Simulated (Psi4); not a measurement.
# Run report: B2H4F (charge −1), property calculation

B2H4F, charge −1, SMILES B[BH2-]F, computed with SCAN/def2-TZVPD, RKS (Psi4 1.11).

The geometry comes from this level: GFN2-xTB.

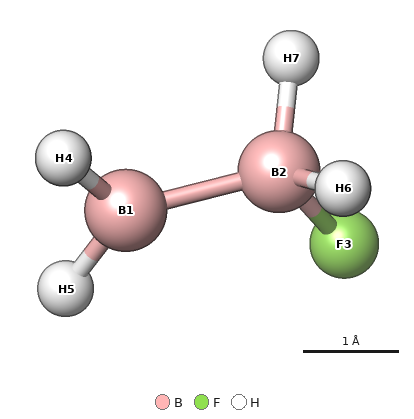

Figure 1. The input geometry (ball-and-stick view, seen at a tilt; atoms are numbered from 1 in the order of the input).

Key numbers:

| quantity | value |
| --- | --- |
| outcome | converged |
| total energy | −151.982074 hartree |
| basis functions | 150 |
| HOMO | −0.32 eV |
| LUMO | 3.10 eV |
| hardware | 1 thread of Intel Xeon (Granite Rapids), 64 GiB of memory available, shared host |
| wall time | 41 s |
| peak memory | 1.2 GiB |

Input (job.inp):
```
memory 1600 mb

molecule molecule1 {
  -1 1
  B     -0.557490    -0.547080    -0.606600
  B      0.368860     0.392230     0.434760
  F      1.833710     0.217080     0.299000
  H     -1.752900    -0.488230    -0.588920
  H     -0.165490    -1.324120    -1.424330
  H      0.111990     0.150390     1.619360
  H      0.161310     1.599740     0.266740
  symmetry c1
}

set {
  basis def2-TZVPD
  reference rks
  puream true
  scf_type direct
  dft_radial_points 99
  dft_spherical_points 590
  ints_tolerance 1e-10
  maxiter 60
}

e_tot, wfn = energy('scan', return_wfn=True)
oeprop(wfn, 'DIPOLE', 'QUADRUPOLE', 'MULLIKEN_CHARGES', 'LOWDIN_CHARGES')
```

Command:
```bash
psi4 -n 1 job.inp job.out
```

What the program printed:
```
Psi4 1.11 release

   => Loading Basis Set <=

    Name: DEF2-TZVPD
    Role: ORBITAL
    Keyword: BASIS

         ---------------------------------------------------------
                                   SCF
                              RKS Reference
                        1 Threads,   1525 MiB Core
         ---------------------------------------------------------

  ==> Geometry <==

    Molecular point group: c1
    Full point group: C1

    Geometry (in Angstrom), charge = -1, multiplicity = 1:

       Center              X                  Y                   Z               Mass
    ------------   -----------------  -----------------  -----------------  -----------------
         B           -1.247924578820    -0.599394400700    -0.687858059043    11.009305360000
         B           -0.321574578820     0.339915599300     0.353501940957    11.009305360000
         F            1.143275421180     0.164765599300     0.217741940957    18.998403162730
         H           -2.443334578820    -0.540544400700    -0.670178059043     1.007825032230
         H           -0.855924578820    -1.376434400700    -1.505588059043     1.007825032230
         H           -0.578444578820     0.098075599300     1.538101940957     1.007825032230
         H           -0.529124578820     1.547425599300     0.185481940957     1.007825032230

  Running in c1 symmetry.

  Rotational constants: A =      1.24951  B =      0.27193  C =      0.23570 [cm^-1]
  Rotational constants: A =  37459.47242  B =   8152.30262  C =   7066.24927 [MHz]
  Nuclear repulsion =   54.246339642168934

  Charge       = -1
  Multiplicity = 1
  Electrons    = 24
  Nalpha       = 12
  Nbeta        = 12

  ==> Algorithm <==

  SCF Algorithm Type is DIRECT.
  DIIS enabled.
  MOM disabled.
  Fractional occupation disabled.
  Guess Type is SAD.
  Energy threshold   = 1.00e-06
  Density threshold  = 1.00e-06
  Integral threshold = 1.00e-10

  ==> Primary Basis <==

  Basis Set: DEF2-TZVPD
    Blend: DEF2-TZVPD
    Number of shells: 60
    Number of basis functions: 150
    Number of Cartesian functions: 168
    Spherical Harmonics?: true
    Max angular momentum: 3

  ==> DFT Potential <==

   => LibXC <=

    Version 7.1.2

   => Composite Functional: SCAN <=

    Deriv               =              1
    GGA                 =           TRUE
    Meta                =           TRUE

    Exchange Hybrid     =          FALSE
    MP2 Hybrid          =          FALSE

   => Exchange Functionals <=

    1.0000   XC_MGGA_X_SCAN

   => Correlation Functionals <=

    1.0000   XC_MGGA_C_SCAN

   => LibXC Density Thresholds  <==

    XC_MGGA_C_SCAN:  1.00E-15
    XC_MGGA_X_SCAN:  1.00E-15

   => Molecular Quadrature <=

    Radial Scheme          =       TREUTLER
    Pruning Scheme         =           NONE
    Nuclear Scheme         =       TREUTLER

    Blocking Scheme        =         OCTREE
    BS radius alpha        =              1
    Pruning alpha          =              1
    Radial Points          =             99
    Spherical Points       =            590
    Total Points           =         394078
    Total Blocks           =           2877
    Max Points             =            256
    Max Functions          =            148
    Weights Tolerance      =       1.00E-15

   => Loading Basis Set <=

    Name: (DEF2-TZVPD AUX)
    Role: JKFIT
    Keyword: DF_BASIS_SCF

  Starting with a DF guess...

  ==> Integral Setup <==

  DFHelper Memory: AOs need 0.055 GiB; user supplied 0.055 GiB.
  SCF_SUBTYPE=INCORE selected. In-core MEM_DF algorithm will be used.
  Using in-core AOs.

  ==> MemDFJK: Density-Fitted J/K Matrices <==

    J tasked:                   Yes
    K tasked:                    No
    wK tasked:                   No
    Memory [MiB]:                56
    Algorithm:                 Core
    Schwarz Cutoff:           1E-10
    Mask sparsity (%):       0.9600
    Fitting Condition:        1E-10

   => Auxiliary Basis Set <=

  Basis Set: (DEF2-TZVPD AUX)
    Blend: DEF2-UNIVERSAL-JKFIT
    Number of shells: 99
    Number of basis functions: 299
    Number of Cartesian functions: 351
    Spherical Harmonics?: true
    Max angular momentum: 4

  Cached 25.0% of DFT collocation blocks in 0.936 [GiB].

  Minimum eigenvalue in the overlap matrix is 8.0289081809E-06.
  Reciprocal condition number of the overlap matrix is 7.7681514161E-07.
    Using symmetric orthogonalization.

  ==> Pre-Iterations <==

  SCF Guess: Superposition of Atomic Densities via on-the-fly atomic UHF (no occupation information).

   -------------------------
    Irrep   Nso     Nmo
   -------------------------
     A        150     150
   -------------------------
    Total     150     150
   -------------------------

  ==> Iterations <==

                           Total Energy        Delta E     RMS |[F,P]|

   @DF-RKS iter SAD:  -151.11327698924455   -1.51113e+02   0.00000e+00
   @DF-RKS iter   1:  -151.65134822852144   -5.38071e-01   4.78404e-03 ADIIS/DIIS
   @DF-RKS iter   2:  -150.41158829301995    1.23976e+00   8.74383e-03 ADIIS/DIIS
   @DF-RKS iter   3:  -151.95821986572588   -1.54663e+00   1.47737e-03 ADIIS/DIIS
   @DF-RKS iter   4:  -151.97132750439962   -1.31076e-02   9.42506e-04 ADIIS/DIIS
   @DF-RKS iter   5:  -151.98191177739110   -1.05843e-02   1.25654e-04 ADIIS/DIIS
   @DF-RKS iter   6:  -151.98209112587412   -1.79348e-04   4.50344e-05 DIIS
   @DF-RKS iter   7:  -151.98211467090476   -2.35450e-05   2.02236e-05 DIIS
   @DF-RKS iter   8:  -151.98212222687337   -7.55597e-06   4.10838e-06 DIIS
   @DF-RKS iter   9:  -151.98212252778711   -3.00914e-07   9.81291e-07 DIIS

  DF guess converged.

  ==> DirectJK: Integral-Direct J/K Matrices <==

    J tasked:                  Yes
    K tasked:                   No
    wK tasked:                  No
    Integrals threads:           1
    Screening Type:           CSAM
    Screening Cutoff:        1E-10
    Incremental Fock:           No

   @RKS iter  10:  -151.98207430816808   -1.51982e+02   8.20292e-06 DIIS
   @RKS iter  11:  -151.98207440894228   -1.00774e-07   3.60565e-07 DIIS
  Energy and wave function converged.

  ==> Post-Iterations <==

   Electrons on quadrature grid:
      Ntotal   =   23.9999989882 ; deviation = -1.012e-06

    Orbital Energies [Eh]
    ---------------------

    Doubly Occupied:

       1A    -24.199316     2A     -6.408590     3A     -6.374454
       4A     -0.860740     5A     -0.291635     6A     -0.230888
       7A     -0.154611     8A     -0.141870     9A     -0.123771
      10A     -0.104887    11A     -0.039395    12A     -0.011631

    Virtual:

      13A      0.114064    14A      0.150040    15A      0.167534
      16A      0.211836    17A      0.241040    18A      0.242524
      19A      0.245307    20A      0.251286    21A      0.265743
      22A      0.281680    23A      0.288941    24A      0.290650
      25A      0.304559    26A      0.309265    27A      0.320804
      28A      0.324423    29A      0.339802    30A      0.355135
      31A      0.369082    32A      0.390402    33A      0.408095
      34A      0.425237    35A      0.448231    36A      0.450385
      37A      0.452004    38A      0.459313    39A      0.474250
      40A      0.481324    41A      0.496229    42A      0.513454
      43A      0.515293    44A      0.533932    45A      0.534095
      46A      0.545870    47A      0.564256    48A      0.569206
      49A      0.576571    50A      0.621774    51A      0.622718
      52A      0.630311    53A      0.645014    54A      0.679100
      55A      0.698762    56A      0.727001    57A      0.736668
      58A      0.781396    59A      0.799748    60A      0.815682
      61A      0.835137    62A      0.845141    63A      0.856135
      64A      0.882981    65A      0.894788    66A      0.934544
      67A      0.957728    68A      0.981374    69A      1.020855
      70A      1.031041    71A      1.116122    72A      1.138503
      73A      1.170413    74A      1.187832    75A      1.240663
      76A      1.282823    77A      1.293262    78A      1.312916
      79A      1.338273    80A      1.401733    81A      1.434234
      82A      1.502809    83A      1.567480    84A      1.614611
      85A      1.630041    86A      1.746573    87A      1.773666
      88A      1.821955    89A      1.888269    90A      1.938154
      91A      1.950321    92A      2.017635    93A      2.045529
      94A      2.056596    95A      2.100055    96A      2.124362
      97A      2.151250    98A      2.152488    99A      2.217308
     100A      2.234205   101A      2.314166   102A      2.346628
     103A      2.358466   104A      2.374287   105A      2.409487
     106A      2.418614   107A      2.498853   108A      2.530511
     109A      2.551510   110A      2.560316   111A      2.622413
     112A      2.656038   113A      2.697232   114A      2.842440
     115A      2.945152   116A      2.950471   117A      3.042704
     118A      3.048640   119A      3.061482   120A      3.122277
     121A      3.123142   122A      3.186021   123A      3.301616
     124A      3.355787   125A      3.398089   126A      3.489301
     127A      3.500233   128A      3.563895   129A      3.592203
     130A      3.637320   131A      3.737770   132A      3.908857
     133A      4.057616   134A      4.371127   135A      5.031925
     136A      7.281054   137A      7.285417   138A      7.364949
     139A      7.373990   140A      7.523818   141A      7.545831
     142A      7.569866   143A      8.874482   144A      8.882452
     145A      9.089931   146A      9.135357   147A      9.327063
     148A     14.758199   149A     15.173971   150A     57.832828

    Final Occupation by Irrep:
              A
    DOCC [    12 ]
    NA   [    12 ]
    NB   [    12 ]

  @RKS Final Energy:  -151.98207440894228

   => Energetics <=

    Nuclear Repulsion Energy =             54.2463396421689339
    One-Electron Energy =                -321.3917434780495341
    Two-Electron Energy =                 135.3993985980862078
    DFT Exchange-Correlation Energy =     -20.2360691711479070
    Empirical Dispersion Energy =           0.0000000000000000
    VV10 Nonlocal Energy =                  0.0000000000000000
    Total Energy =                       -151.9820744089422817

Computation Completed

Properties will be evaluated at   0.000000,   0.000000,   0.000000 [a0]

Properties computed using the SCF density matrix

 Multipole Moments:

 ------------------------------------------------------------------------------------
     Multipole            Electronic (a.u.)      Nuclear  (a.u.)        Total (a.u.)
 ------------------------------------------------------------------------------------

 L = 1.  Multiply by 2.5417464519 to convert [e a0] to [Debye]
 Dipole X            :          4.0827588           -3.7130195            0.3697392
 Dipole Y            :         -0.0773342           -0.1624810           -0.2398151
 Dipole Z            :          0.0677953           -0.3104543           -0.2426590
 Magnitude           :                                                    0.5030922

 ------------------------------------------------------------------------------------

	total time  =         40 seconds =       0.67 minutes

Properties will be evaluated at   0.000000,   0.000000,   0.000000 [a0]
OEProp: No title given, name of density matrix used for the following properties is 'SCF density'

 Multipole Moments:

 ------------------------------------------------------------------------------------
     Multipole            Electronic (a.u.)      Nuclear  (a.u.)        Total (a.u.)
 ------------------------------------------------------------------------------------

 L = 1.  Multiply by 2.5417464519 to convert [e a0] to [Debye]
 Dipole X            :          4.0827588           -3.7130195            0.3697392
 Dipole Y            :         -0.0773342           -0.1624810           -0.2398151
 Dipole Z            :          0.0677953           -0.3104543           -0.2426590
 Magnitude           :                                                    0.5030922

 L = 2.  Multiply by 1.3450342976 to convert [e a0^2] to [Debye ang]
 Quadrupole XX       :       -121.5996232           97.7914667          -23.8081565
 Quadrupole XY       :        -24.0736179           23.2553053           -0.8183126
 Quadrupole XZ       :        -29.3157467           28.2197294           -1.0960173
 Quadrupole YY       :        -45.5207408           25.7449325          -19.7758083
 Quadrupole YZ       :        -22.9832268           20.9180724           -2.0651544
 Quadrupole ZZ       :        -50.6008568           30.4731846          -20.1276722
 Traceless XX        :        -49.0258829           46.4549388           -2.5709441
 Traceless YY        :         27.0529994          -25.5915954            1.4614040
 Traceless ZZ        :         21.9728835          -20.8633433            1.1095401

 ------------------------------------------------------------------------------------
  Mulliken Charges: (a.u.)
   Center  Symbol    Alpha    Beta     Spin     Total
       1     B     2.59269  2.59269  0.00000 -0.18538
       2     B     2.44429  2.44429  0.00000  0.11141
       3     F     4.75665  4.75665  0.00000 -0.51331
       4     H     0.53670  0.53670  0.00000 -0.07341
       5     H     0.53122  0.53122  0.00000 -0.06244
       6     H     0.56925  0.56925  0.00000 -0.13850
       7     H     0.56919  0.56919  0.00000 -0.13838

   Total alpha = 12.00000, Total beta = 12.00000, Total charge = -1.00000

  Lowdin Charges: (a.u.)
   Center  Symbol    Alpha    Beta     Spin     Total
       1     B     2.53373  2.53373  0.00000 -0.06747
       2     B     2.82101  2.82101  0.00000 -0.64202
       3     F     4.60769  4.60769  0.00000 -0.21539
       4     H     0.52483  0.52483  0.00000 -0.04966
       5     H     0.52267  0.52267  0.00000 -0.04533
       6     H     0.49510  0.49510  0.00000  0.00980
       7     H     0.49497  0.49497  0.00000  0.01007

  Total alpha = 12.00000, Total beta = 12.00000, Total charge = -1.00000

    Psi4 run time: 0:00:39.47
```

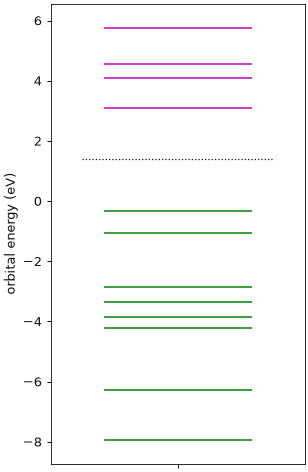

Figure 2. Orbital energies near the frontier; the dotted line parts filled from empty levels, and levels within 0.02 eV of each other stand side by side. Highest filled −0.32 eV, lowest empty 3.10 eV, 3.42 eV apart.

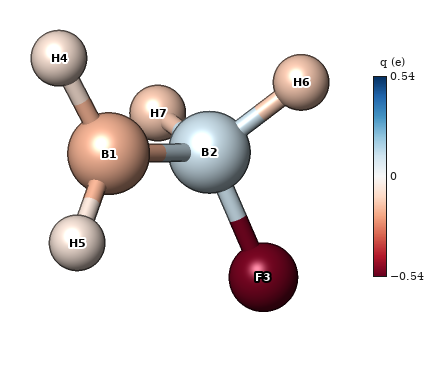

Figure 3. Mulliken charges, as the colour of each atom (ball-and-stick view, seen at a tilt; atoms are numbered from 1 in the order of the input). By element: B −0.19 to +0.11, F −0.51 and H −0.14 to −0.06 e.
